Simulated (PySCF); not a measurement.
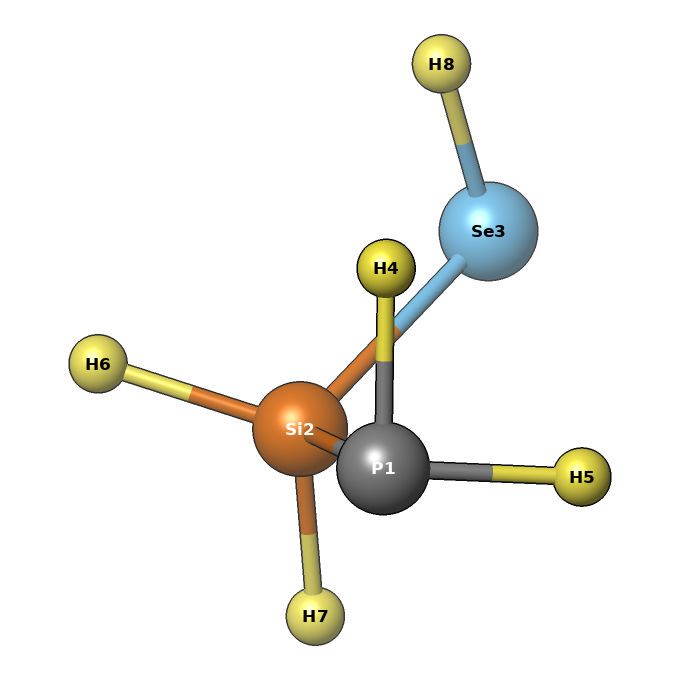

Si2 lies behind P1. The molecule seen a little off the P1–Si2 bond, P1 in front. Atoms fade into the background with distance from the viewer. Computed geometry: PBE0-D3(BJ)/def2-SVP optimisation. No frequency run is at hand to confirm it as a minimum.

Q: What is the torsion angle H4–P1–Si2–Se3? The sign is positive where the front bond must turn clockwise to cover the back bond.

A: 53°, synclinal (gauche).

Cost: the PBE0-D3(BJ)/def2-SVP geometry optimisation behind this (8 atoms in its input) took 26 s of wall time on one thread of Intel Xeon at 2.6 GHz, with a peak memory of 0.4 GiB. The host was shared with other jobs.
